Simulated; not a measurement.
# Cl (Cmce, 4 atoms in the cell): phonons and vibrational spectra

Task: relax Cl (Cmce, 4 atoms in the cell), then find its harmonic phonons.

Calculated with an electronic-structure code; DFT PBEsol, scalar-relativistic, plane waves, PseudoDojo norm-conserving pseudopotentials.

## Step 1: Set-up

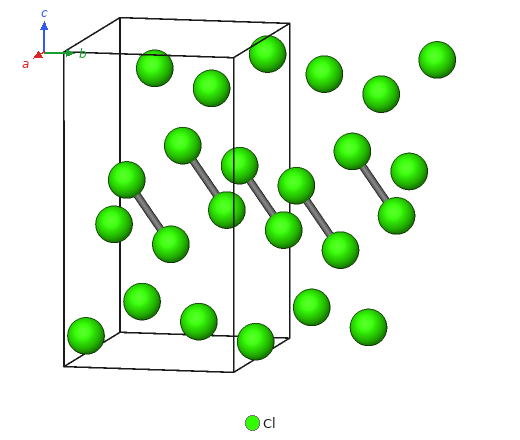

Start, viewed slightly off an axis; chlorine green. 1×2×1 cells are drawn. This picture shows the conventional cell, with its axes. Bonds to atoms that aren't drawn are left out. Some periodic images of atoms are drawn too.

Structure file:

```cif
data_structure
_symmetry_space_group_name_H-M 'P 1'
_symmetry_Int_Tables_number 1
_cell_length_a 3.8670
_cell_length_b 3.8670
_cell_length_c 8.2100
_cell_angle_alpha 90.000
_cell_angle_beta 90.000
_cell_angle_gamma 71.161
_cell_volume 116.19
loop_
_atom_site_label
_atom_site_type_symbol
_atom_site_fract_x
_atom_site_fract_y
_atom_site_fract_z
_atom_site_occupancy
Cl1 Cl 0.87000 0.13000 0.10000 1
Cl2 Cl 0.63000 0.37000 0.60000 1
Cl3 Cl 0.13000 0.87000 0.90000 1
Cl4 Cl 0.37000 0.63000 0.40000 1
```

## Step 2: Relaxation

Harmonic phonons are second derivatives at a point where the forces vanish, and they are wanted at zero stress, so atoms and cell are relaxed first.

File input.yaml:

```yaml
crystal:
  lattice:
    - [3.145, -2.25, 0.0]
    - [3.145, 2.25, 0.0]
    - [0.0, 0.0, 8.21]
  atoms:
    - { symbol: Cl, position: [0.87, 0.13, 0.1] }
    - { symbol: Cl, position: [0.63, 0.37, 0.6] }
    - { symbol: Cl, position: [0.13, 0.87, 0.9] }
    - { symbol: Cl, position: [0.37, 0.63, 0.4] }
kpoints:
  mp_grid: { grid: [6, 6, 4] }
hamiltonian:
  xc: pbesol
  pseudopotentials: { kind: nc, accuracy: standard }
scf:
  occupations: { method: gaussian, width: 0.02 }
output:
  forces: true
  stress: true
  eigenvalues: true
relax:
  adjacent_minimum: "off"
  f_tol: 0.005
  max_steps: 80
  cell: { stress_tol: 0.05 }
```

Launch:

```
> dft run input.yaml --threads 4 --pin off --max-ram 7168MiB --backend cpu --events-out ev --progress --plain --runs-dir out
```

Numbers of over 12 decimals in the logs are rounded to 6 here.

Output:

```text
Engine: dft, aarch64-unknown-linux-gnu
Pseudopotentials: kind: nc
Pseudopotential: Cl, nc, valence charge 7, recommended cutoff 789.130201 eV (normal), Cl.nc.paw (PseudoDojo's, or run here from an input of PseudoDojo's; its table is named by hamiltonian.pseudopotentials.accuracy)
Functional definition: PBEsol
  exchange = pbesol_x
  correlation = pbesol_c
Crystal: 4 atoms, lattice volume = 116.192 Å³
Basis set: ecut = 789.130201 eV, 5845 PW (Γ), exchange–correlation on 72×72×160 points (8 copies of the dense FFT grid, shifted against one another)
Bands: 18, of which v1, the nominal top of the filled ones, is band 14 counted from 1 (13 counted from 0)
Symmetry: 8 space group operations
Space group: Cmce (ITA 64), of the structure as read, at distance tolerance 4.9e-5 Å
k-points: 39 of 144
Non-local potential: Cl, projectors of the file, l = 0: 2, l = 1: 2, l = 2: 2
Initial density: superposition of atomic densities (chi_scale 0.1, normalization cell)
Initial wavefunctions: pseudopotential atomic-orbital guess
Functional: x = pbesol(κ = 0.804, μ = 0.123457), c = pbesol(β = 0.046)
SCF iter   1: F=—  HF=-1781.008923 eV  |F-HF|=—  |Δ(HF+E_count)|=         —  Δρ=4.82e-2  dr2=1.44e0  ethr=3.10e-3  ⟨swp⟩=8.7  Hψ=5022  notcnv=0
preconditioner: auto → Resta (q_TF=auto, 2.152 Å⁻¹)  ε∞=3.6  [insulator: Δε(μ)=2.882 eV  Ē_g=11.393 eV  σ=0.020 eV  W_gap=1.00  n_scr=22 (ndim 8)  ℏωp=18.2 eV  f_vac=0.008  D(μ)=0.00/eV (n_scr^D=0)  ε∞_Penn≈3.6]
SCF iter   2: F=—  HF=-1780.558484 eV  |F-HF|=—  |Δ(HF+E_count)|=   4.50e-1  Δρ=2.31e-2  dr2=3.46e-1  ethr=3.10e-3  ⟨swp⟩=4.0  Hψ=1639  notcnv=0
SCF iter   3: F=—  HF=-1780.424586 eV  |F-HF|=—  |Δ(HF+E_count)|=   1.34e-1  Δρ=2.27e-3  dr2=5.31e-3  ethr=1.23e-3  ⟨swp⟩=3.2  Hψ=1486  notcnv=0
SCF iter   4: F=—  HF=-1780.424526 eV  |F-HF|=—  |Δ(HF+E_count)|=   6.03e-5  Δρ=8.04e-4  dr2=6.67e-4  ethr=1.90e-5  ⟨swp⟩=3.3  Hψ=1710  notcnv=0
SCF iter   5: F=—  HF=-1780.425068 eV  |F-HF|=—  |Δ(HF+E_count)|=   5.42e-4  Δρ=1.66e-4  dr2=3.37e-5  ethr=2.38e-6  ⟨swp⟩=2.1  Hψ=1304  notcnv=0
SCF iter   6: F=—  HF=-1780.425046 eV  |F-HF|=—  |Δ(HF+E_count)|=   2.21e-5  Δρ=3.44e-5  dr2=1.54e-6  ethr=1.20e-7  ⟨swp⟩=2.4  Hψ=1155  notcnv=0
SCF iter   7: F=—  HF=-1780.425048 eV  |F-HF|=—  |Δ(HF+E_count)|=   1.75e-6  Δρ=1.00e-5  dr2=1.03e-7  ethr=3.57e-10  ⟨swp⟩=9.5  Hψ=4535  notcnv=0
SCF iter   8: F=-1780.425048 eV  HF=-1780.425048 eV  |F-HF|=1.36e-10  |Δ(HF+E_count)|=   1.05e-7  Δρ=1.81e-6  dr2=4.49e-9  ethr=3.57e-10  ⟨swp⟩=6.0  Hψ=3289  notcnv=0
SCF 1 converged in 8 iterations: F = -1780.425048 eV  dr2 = 4.49e-9
relax step   1: F+E_penalty+E_count = -1780.42504780 eV  Δ(F+E_penalty+E_count) = +0.000e0 eV  max|allowed force component| = 1.741e-1 eV/Å  Δτ_max = 0.0000 Å  P = -0.907 GPa  Ω = 116.192 Å³  (8 SCF iters, dr2 threshold 1.00e-7 eV, accepted)
Crystal: 4 atoms, lattice volume = 110.174 Å³
Basis set: ecut = 789.130201 eV, 5521 PW (Γ), exchange–correlation on 72×72×160 points (8 copies of the dense FFT grid, shifted against one another)
Initial density: handed on by an earlier stage of this run
Initial wavefunctions: those handed on with the density
iter 1 solved again at ethr=1.63e-4 eV; its pass at ethr=3.10e-3 eV (dr2=4.57e-2 eV) is discarded
SCF iter   1: F=—  HF=-1780.491536 eV  |F-HF|=—  |Δ(HF+E_count)|=         —  Δρ=9.20e-3  dr2=4.38e-2  ethr=1.63e-4  ⟨swp⟩=2.8  Hψ=6006  notcnv=0
preconditioner: auto → Resta (q_TF=auto, 2.171 Å⁻¹)  ε∞=3.7  [insulator: Δε(μ)=2.466 eV  Ē_g=11.384 eV  σ=0.020 eV  W_gap=1.00  n_scr=22 (ndim 8)  ℏωp=18.7 eV  f_vac=0.002  D(μ)=0.00/eV (n_scr^D=0)  ε∞_Penn≈3.7]
SCF iter   2: F=—  HF=-1780.480519 eV  |F-HF|=—  |Δ(HF+E_count)|=   1.10e-2  Δρ=4.50e-3  dr2=1.02e-2  ethr=1.57e-4  ⟨swp⟩=2.7  Hψ=830  notcnv=0
SCF iter   3: F=—  HF=-1780.479211 eV  |F-HF|=—  |Δ(HF+E_count)|=   1.31e-3  Δρ=6.62e-4  dr2=5.03e-4  ethr=3.63e-5  ⟨swp⟩=3.3  Hψ=1632  notcnv=0
SCF iter   4: F=—  HF=-1780.479252 eV  |F-HF|=—  |Δ(HF+E_count)|=   4.03e-5  Δρ=4.24e-4  dr2=2.31e-4  ethr=1.80e-6  ⟨swp⟩=3.5  Hψ=1649  notcnv=0
SCF iter   5: F=—  HF=-1780.479158 eV  |F-HF|=—  |Δ(HF+E_count)|=   9.39e-5  Δρ=1.26e-4  dr2=2.07e-5  ethr=8.24e-7  ⟨swp⟩=2.0  Hψ=1092  notcnv=0
SCF iter   6: F=—  HF=-1780.479153 eV  |F-HF|=—  |Δ(HF+E_count)|=   5.02e-6  Δρ=4.12e-5  dr2=2.46e-6  ethr=7.38e-8  ⟨swp⟩=2.1  Hψ=1063  notcnv=0
SCF iter   7: F=-1780.479153 eV  HF=-1780.479153 eV  |F-HF|=5.67e-9  |Δ(HF+E_count)|=   3.11e-7  Δρ=1.99e-6  dr2=4.99e-9  ethr=1.43e-9  ⟨swp⟩=8.7  Hψ=4315  notcnv=0
SCF 2 converged in 7 iterations: F = -1780.479153 eV  dr2 = 4.99e-9
relax step   2: F+E_penalty+E_count = -1780.47915254 eV  Δ(F+E_penalty+E_count) = -5.410e-2 eV  max|allowed force component| = 1.318e-1 eV/Å  Δτ_max = 0.0599 Å  P = -0.110 GPa  Ω = 110.174 Å³  energy of the carried Pulay correction = +1.010e-3 eV  (7 SCF iters, dr2 threshold 4.00e-7 eV, accepted)
Crystal: 4 atoms, lattice volume = 101.298 Å³
Basis set: ecut = 789.130201 eV, 5113 PW (Γ), exchange–correlation on 72×72×160 points (8 copies of the dense FFT grid, shifted against one another)
iter 1 solved again at ethr=2.60e-4 eV; its pass at ethr=3.10e-3 eV (dr2=7.28e-2 eV) is discarded
SCF iter   1: F=—  HF=-1780.498284 eV  |F-HF|=—  |Δ(HF+E_count)|=         —  Δρ=1.26e-2  dr2=7.42e-2  ethr=2.60e-4  ⟨swp⟩=1.2  Hψ=6025  notcnv=0
preconditioner: auto → Resta (q_TF=auto, 2.202 Å⁻¹)  ε∞=3.9  [insulator: Δε(μ)=2.254 eV  Ē_g=11.448 eV  σ=0.020 eV  W_gap=1.00  n_scr=22 (ndim 8)  ℏωp=19.5 eV  f_vac=0.000  D(μ)=0.00/eV (n_scr^D=0)  ε∞_Penn≈3.9]
SCF iter   2: F=—  HF=-1780.479135 eV  |F-HF|=—  |Δ(HF+E_count)|=   1.91e-2  Δρ=5.60e-3  dr2=1.19e-2  ethr=2.60e-4  ⟨swp⟩=4.0  Hψ=1279  notcnv=0
SCF iter   3: F=—  HF=-1780.476250 eV  |F-HF|=—  |Δ(HF+E_count)|=   2.88e-3  Δρ=1.14e-3  dr2=6.20e-4  ethr=4.27e-5  ⟨swp⟩=3.4  Hψ=1332  notcnv=0
SCF iter   4: F=—  HF=-1780.476303 eV  |F-HF|=—  |Δ(HF+E_count)|=   5.32e-5  Δρ=1.88e-4  dr2=2.67e-5  ethr=2.21e-6  ⟨swp⟩=2.3  Hψ=1266  notcnv=0
SCF iter   5: F=—  HF=-1780.476289 eV  |F-HF|=—  |Δ(HF+E_count)|=   1.40e-5  Δρ=4.29e-5  dr2=1.88e-6  ethr=9.54e-8  ⟨swp⟩=2.4  Hψ=1224  notcnv=0
SCF iter   6: F=-1780.476289 eV  HF=-1780.476289 eV  |F-HF|=2.57e-8  |Δ(HF+E_count)|=   3.45e-7  Δρ=1.24e-5  dr2=2.01e-7  ethr=1.43e-9  ⟨swp⟩=8.1  Hψ=3996  notcnv=0
SCF 3 converged in 6 iterations: F = -1780.476289 eV  dr2 = 2.01e-7
relax step   3: F+E_penalty+E_count = -1780.47628934 eV  Δ(F+E_penalty+E_count) = +2.863e-3 eV  max|allowed force component| = 1.490e-1 eV/Å  Δτ_max = 0.0775 Å  P = +0.892 GPa  Ω = 101.298 Å³  energy of the carried Pulay correction = +2.603e-3 eV  (6 SCF iters, dr2 threshold 4.00e-7 eV, rejected (line search))
[... from here on, the SCF cycles and remarks between the steps are left out ...]
relax step   4: F+E_penalty+E_count = -1780.50078988 eV  Δ(F+E_penalty+E_count) = -2.164e-2 eV  max|allowed force component| = 8.193e-3 eV/Å  Δτ_max = 0.0244 Å  P = -0.262 GPa  Ω = 107.222 Å³  energy of the carried Pulay correction = +1.526e-3 eV  (10 SCF iters, accepted)
relax step   5: F+E_penalty+E_count = -1780.51484036 eV  Δ(F+E_penalty+E_count) = -1.405e-2 eV  max|allowed force component| = 4.278e-2 eV/Å  Δτ_max = 0.0264 Å  P = -0.044 GPa  Ω = 105.347 Å³  energy of the carried Pulay correction = +1.860e-3 eV  (7 SCF iters, dr2 threshold 4.00e-7 eV, accepted)
relax step   6: F+E_penalty+E_count = -1780.52752168 eV  Δ(F+E_penalty+E_count) = -1.268e-2 eV  max|allowed force component| = 1.353e-2 eV/Å  Δτ_max = 0.0183 Å  P = +0.106 GPa  Ω = 103.896 Å³  energy of the carried Pulay correction = +2.123e-3 eV  (5 SCF iters, dr2 threshold 4.00e-7 eV, accepted)
relax step   7: F+E_penalty+E_count = -1780.52984565 eV  Δ(F+E_penalty+E_count) = -2.324e-3 eV  max|allowed force component| = 1.236e-1 eV/Å  Δτ_max = 0.0117 Å  P = -0.202 GPa  Ω = 103.590 Å³  energy of the carried Pulay correction = +2.179e-3 eV  (6 SCF iters, dr2 threshold 1.35e-7 eV, accepted)
relax step   8: F+E_penalty+E_count = -1780.53334240 eV  Δ(F+E_penalty+E_count) = -3.497e-3 eV  max|allowed force component| = 5.319e-3 eV/Å  Δτ_max = 0.0122 Å  P = +0.028 GPa  Ω = 105.641 Å³  energy of the carried Pulay correction = +1.807e-3 eV  (4 SCF iters, dr2 threshold 4.00e-7 eV, accepted)
relax step   9: F+E_penalty+E_count = -1780.53333479 eV  Δ(F+E_penalty+E_count) = +7.613e-6 eV  max|allowed force component| = 4.299e-3 eV/Å  Δτ_max = 0.0102 Å  P = +0.053 GPa  Ω = 105.723 Å³  energy of the carried Pulay correction = +1.793e-3 eV  (7 SCF iters, dr2 threshold 1.77e-9 eV, accepted)
relax step  10: F+E_penalty+E_count = -1780.53338806 eV  Δ(F+E_penalty+E_count) = -5.327e-5 eV  max|allowed force component| = 2.459e-3 eV/Å  Δτ_max = 0.0055 Å  P = -0.008 GPa  Ω = 106.218 Å³  energy of the carried Pulay correction = +1.704e-3 eV  (6 SCF iters, dr2 threshold 2.02e-8 eV, accepted)
relax step  11: F+E_penalty+E_count = -1780.53338333 eV  Δ(F+E_penalty+E_count) = +4.728e-6 eV  max|allowed force component| = 3.331e-3 eV/Å  Δτ_max = 0.0023 Å  P = +0.012 GPa  Ω = 106.320 Å³  energy of the carried Pulay correction = +1.686e-3 eV  (7 SCF iters, accepted)
relax step  12: F+E_penalty+E_count = -1780.53422409 eV  Δ(F+E_penalty+E_count) = -8.408e-4 eV  max|allowed force component| = 3.213e-3 eV/Å  Δτ_max = 0.0000 Å  P = +0.021 GPa  Ω = 106.320 Å³  stress off target by 5.58e-2 GPa  SCF on the basis re-selected at this cell (its energy is not comparable with the rows above)  (5 SCF iters)
relax step  13: F+E_penalty+E_count = -1780.53432944 eV  Δ(F+E_penalty+E_count) = -1.053e-4 eV  max|allowed force component| = 2.387e-3 eV/Å  Δτ_max = 0.0008 Å  P = +0.006 GPa  Ω = 106.722 Å³  energy of the carried Pulay correction = -7.057e-5 eV  (5 SCF iters, dr2 threshold 7.78e-9 eV, accepted)
relax step  14: F+E_penalty+E_count = -1780.53429904 eV  Δ(F+E_penalty+E_count) = +3.040e-5 eV  max|allowed force component| = 2.077e-4 eV/Å  Δτ_max = 0.0006 Å  P = +0.001 GPa  Ω = 107.214 Å³  energy of the carried Pulay correction = -1.569e-4 eV  (7 SCF iters, accepted)
iter 1 solved again at ethr=4.81e-6 eV; its pass at ethr=3.10e-3 eV (dr2=1.35e-3 eV) is discarded
SCF iter   1: F=—  HF=-1780.534487 eV  |F-HF|=—  |Δ(HF+E_count)|=         —  Δρ=1.67e-5  dr2=4.60e-8  ethr=4.81e-6  ⟨swp⟩=3.0  Hψ=7318  notcnv=0
eigensolver tolerance schedule: the retry pair's looser diagonalisation over-reported the residual by 29271.96 of it (diagonalisation noise at an unbounded share of the residual, at the tolerance the schedule requests for it); recorded, not acted on — ethr = c·dr2/N_el stays at c = 1.0e-1
preconditioner: auto → Resta (q_TF=auto, 2.181 Å⁻¹)  ε∞=3.8  [insulator: Δε(μ)=1.996 eV  Ē_g=11.331 eV  σ=0.020 eV  W_gap=1.00  n_scr=22 (ndim 8)  ℏωp=19.0 eV  f_vac=0.005  D(μ)=0.00/eV (n_scr^D=0)  ε∞_Penn≈3.8]
SCF iter   2: F=—  HF=-1780.534484 eV  |F-HF|=—  |Δ(HF+E_count)|=   2.76e-6  Δρ=8.53e-6  dr2=1.44e-8  ethr=1.64e-10  ⟨swp⟩=4.1  Hψ=2162  notcnv=0
SCF iter   3: F=—  HF=-1780.534484 eV  |F-HF|=—  |Δ(HF+E_count)|=   3.72e-8  Δρ=5.61e-6  dr2=4.72e-9  ethr=5.13e-11  ⟨swp⟩=2.0  Hψ=1091  notcnv=0
SCF iter   4: F=—  HF=-1780.534484 eV  |F-HF|=—  |Δ(HF+E_count)|=   3.42e-8  Δρ=4.04e-7  dr2=1.08e-10  ethr=1.69e-11  ⟨swp⟩=2.0  Hψ=1248  notcnv=0
SCF iter   5: F=-1780.534484 eV  HF=-1780.534484 eV  |F-HF|=1.71e-11  |Δ(HF+E_count)|=  5.48e-11  Δρ=1.90e-7  dr2=3.07e-11  ethr=1.00e-12  ⟨swp⟩=5.5  Hψ=3076  notcnv=0
SCF 15 converged in 5 iterations: F = -1780.534484 eV  dr2 = 3.07e-11
relax step  15: F+E_penalty+E_count = -1780.53448389 eV  Δ(F+E_penalty+E_count) = -1.848e-4 eV  max|allowed force component| = 2.206e-4 eV/Å  Δτ_max = 0.0000 Å  P = +0.004 GPa  Ω = 107.214 Å³  stress off target by 8.85e-3 GPa  SCF on the basis re-selected at this cell (its energy is not comparable with the rows above)  (5 SCF iters)
basis re-selected at this cell: Δ(F+E_penalty+E_count) = -1.848e-4 eV, ΔP = +0.003 GPa vs the last step (what re-selecting the basis moved, of the pressure what is left beyond the Pulay correction that the steps carried, after the strain that the cell walked since its last selection, with what the two solves' SCF thresholds leave and, on support functions, any second-order correction that the steps lacked; it is no m [...]
SCF converged after 5 iterations
Free energy (F): -1780.534484 eV
Harris-Foulkes:  -1780.534484 eV  (|F-HF|=1.71e-11)
Internal energy: -1780.534484 eV  (E = F + TS)
E sigma→0 (E₀):  -1780.534484 eV
Fermi energy:    2.287488 eV
--- Per-component energies (eV) ---
  E_band       = -133.081817
  E_kinetic    = 600.527852
  E_local      = -1203.666609  (includes V_loc(G=0)·N_el)
  E_nonlocal   = 244.004005
  E_hartree    = 324.106779
  E_xc         = -479.300383
  E_vxc        = -422.160714  (∫ρ·V_xc dr)
  E_ewald      = -1266.206128
  E_smearing   = -0.000000  (= −TS)
  E_closure    = 0.000000  (closes the sum)
  Σ components = -1780.534484   (vs F -1780.534484, Δ=0.00e0)
--- Forces (eV/Å), atoms counted from 1 ---
  atom   1  Cl     0.00000000    -0.00022059    -0.00012621
  atom   2  Cl     0.00000000     0.00022059    -0.00012621
  atom   3  Cl     0.00000000     0.00022059     0.00012621
  atom   4  Cl     0.00000000    -0.00022059     0.00012621
  max |Σ_I F_I| component: 2.78e-17 eV/Å
--- Stress (GPa, compression-positive) ---
        0.008852       0.000000      -0.000000
        0.000000       0.001610       0.000000
       -0.000000       0.000000       0.000881
  P = ⅓ Tr σ = 0.0038 GPa (0.038 kbar)
--- Band table (eV; the first three rows and the last of 39) ---
  k-point 0: bands = [... 10 lower, 0.0732, 0.8052, 0.8054, 1.2893, 3.2856, 4.2722, 7.6237, 8.0724]
  k-point 1: bands = [... 10 lower, 0.0414, 0.6330, 0.8858, 1.2259, 3.3929, 4.0807, 7.7898, 8.1679]
  k-point 2: bands = [... 10 lower, 0.2503, 0.2503, 1.0640, 1.0640, 3.6975, 3.6975, 8.0924, 8.0924]
  k-point 38: bands = [... 10 lower, 0.1865, 0.1865, 0.4216, 0.4216, 3.6813, 3.6813, 10.0336, 10.0336]
--- Relaxed structure (13 steps of the walk, 12 accepted, 2 SCFs on fresh bases) ---
  F+E_penalty+E_count = -1780.53448389 eV   max|allowed force component| = 2.206e-4 eV/Å   (the final SCF, on the basis selected at the relaxed cell)
  cell:  # Å, volume = 107.2138 Å³
    - [3.458901, -1.937808, 0.0]
    - [3.458901, 1.937808, 0.0]
    - [0.0, 0.0, 7.997824]
  atoms:
    - { symbol: Cl, position: [0.873205, 0.126795, 0.111260] }
    - { symbol: Cl, position: [0.626795, 0.373205, 0.611260] }
    - { symbol: Cl, position: [0.126795, 0.873205, 0.888740] }
    - { symbol: Cl, position: [0.373205, 0.626795, 0.388740] }
```

Elapsed: 1.7 min, on 4 threads of Arm Neoverse N1, shared host; peak memory 0.58 GiB; 6.5 min of CPU time.

Step by step:

| step | energy less that of the first step (eV) | largest force component (eV/Å) | pressure (GPa) | volume (Å³) |
| --- | --- | --- | --- | --- |
| 1 | 0.0000 | 0.1741 | -0.91 | 116.19 |
| 2 | -0.0541 | 0.1318 | -0.11 | 110.17 |
| 3 | -0.0512 | 0.1490 | 0.89 | 101.30 |
| 4 | -0.0757 | 0.0082 | -0.26 | 107.22 |
| 5 | -0.0898 | 0.0428 | -0.04 | 105.35 |
| 6 | -0.1025 | 0.0135 | 0.11 | 103.90 |
| 7 | -0.1048 | 0.1236 | -0.20 | 103.59 |
| 8 | -0.1083 | 0.0053 | 0.03 | 105.64 |
| 9 | -0.1083 | 0.0043 | 0.05 | 105.72 |
| 10 | -0.1083 | 0.0025 | -0.01 | 106.22 |
| 11 | -0.1083 | 0.0033 | 0.01 | 106.32 |
| 12* | -0.1092 | 0.0032 | 0.02 | 106.32 |
| 13 | -0.1093 | 0.0024 | 0.01 | 106.72 |
| 14 | -0.1093 | 0.0002 | 0.00 | 107.21 |
| 15* | -0.1094 | 0.0002 | 0.00 | 107.21 |

Relaxation steps marked * repeat the geometry before them on a plane-wave basis chosen anew for their cell, so energy and pressure can jump there. Relaxation step 3 was tried and not accepted.

Forces are held to the 8 operations that the run works with; a distortion that breaks them can't arise in this run.

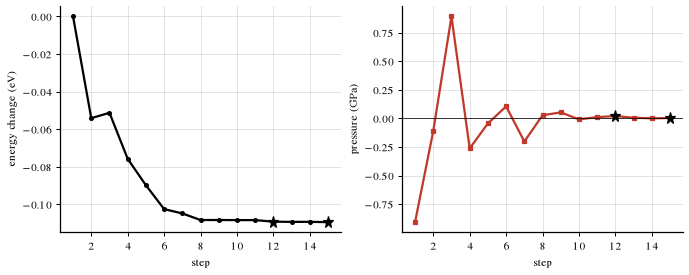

Energy and pressure along the relaxation. Stars mark steps on a basis chosen anew.

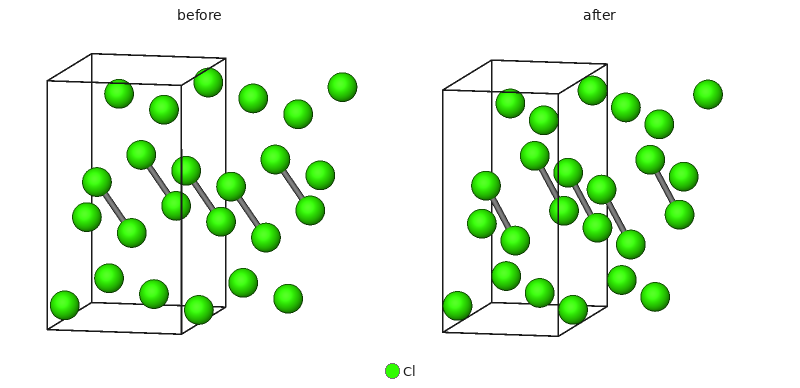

The structure before and after the relaxation, drawn at the same scale. Bonds to atoms that aren't drawn are left out.

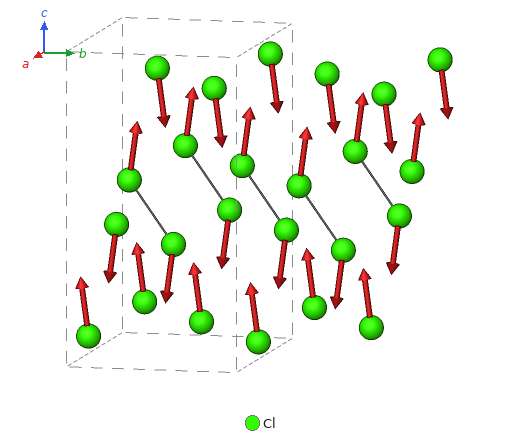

Displacements in the relaxation, exaggerated, measured against the changing cell; the longest in the cell stands for 0.09 Å. Bonds to atoms that aren't drawn are left out. 1×2×1 conventional cells are drawn. Some periodic images of atoms are drawn too.

| cell as run | before | after | change |
| --- | --- | --- | --- |
| a (Å) | 3.867 | 3.965 | +2.5 % |
| b (Å) | 3.867 | 3.965 | +2.5 % |
| c (Å) | 8.210 | 7.998 | -2.6 % |
| γ (°) | 71.16 | 58.52 | -17.8 % |
| volume (Å³/atom) | 29.05 | 26.80 | -7.7 % |

The atoms that moved most (Å, as changes of fractional coordinates times the final cell):

| atom | dx | dy | dz | length |
| --- | --- | --- | --- | --- |
| Cl2 | 0.000 | 0.012 | 0.090 | 0.091 |
| Cl4 | 0.000 | -0.012 | -0.090 | 0.091 |
| Cl3 | 0.000 | 0.012 | -0.090 | 0.091 |
| Cl1 | 0.000 | -0.012 | 0.090 | 0.091 |

Final coordinates:

```xyz
4
Lattice="3.4589 -1.9378 0.0000 3.4589 1.9378 0.0000 0.0000 0.0000 7.9978" Properties=species:S:1:pos:R:3 pbc="T T T"
Cl    3.4589   -1.4464    0.8898
Cl    3.4589   -0.4914    4.8888
Cl    3.4589    1.4464    7.1080
Cl    3.4589    0.4914    3.1091
```

Numbers from this step:

```yaml
pressure: 0.003781 GPa
gap_on_the_k_mesh: 1.996 eV
volume_per_atom: 26.80 Å³
direct_gap_on_mesh: 1.996 eV
```

In this step the volume went from 29.05 to 26.80 Å³/atom.

[end of part 1 of 2]

[Logs are printed without paths, hosts, clocks, repeated set-up lines and the standing remarks that a program may print on its own settings, such as how far it seeks lower states.]

[Hosts, paths, dates, database ids (printed as entryN), source tags and the programs' standing remarks are cut or masked in the printed files.]
